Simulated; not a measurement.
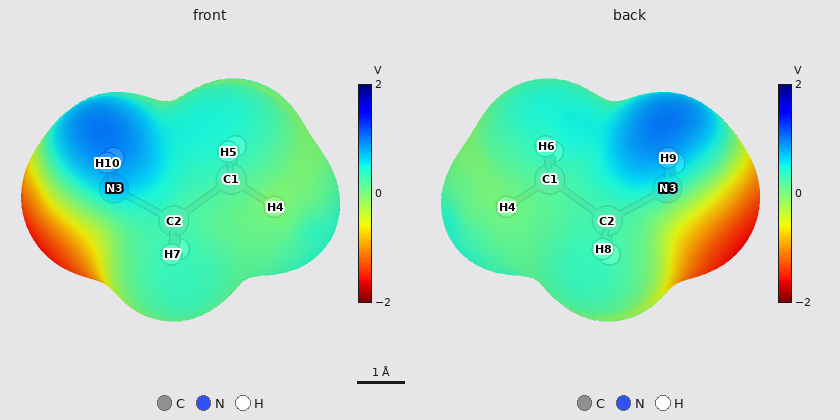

Figure 1: C2H7N (SMILES CCN). The electrostatic potential painted on the density surface at 0.001 e/bohr³, seen from the front and from behind; the colour scale runs from red (negative) to blue (positive).

Geometry: PBE0-D4/def2-TZVP.

All numbers below come from RKS PBE0-D4/def2-TZVPP.

```yaml
atoms:
  - { symbol: C, position_ang: [-0.7860, 0.4930, -0.5211] }
  - { symbol: C, position_ang: [0.0791, -0.6527, -0.0180] }
  - { symbol: N, position_ang: [1.1968, -0.2749, 0.8314] }
  - { symbol: H, position_ang: [-1.6034, 0.1309, -1.1516] }
  - { symbol: H, position_ang: [-0.1948, 1.1986, -1.1124] }
  - { symbol: H, position_ang: [-1.2270, 1.0455, 0.3139] }
  - { symbol: H, position_ang: [0.4809, -1.2115, -0.8693] }
  - { symbol: H, position_ang: [-0.5393, -1.3628, 0.5404] }
  - { symbol: H, position_ang: [0.8642, 0.2210, 1.6502] }
  - { symbol: H, position_ang: [1.8127, 0.3618, 0.3395] }
```

**Describe the electrostatic potential map.**

The most negative region (about −1.6 V) lies over N3, the most positive (about +1.0 V) over H9 and H10. N3 is a likely acceptor of a hydrogen bond.

Cost: a run of the PBE0-D4/def2-TZVPP single point behind this (10 atoms in its input) took 1.2 s (wall time) on 2 threads (processor not recorded). The program was a development build.
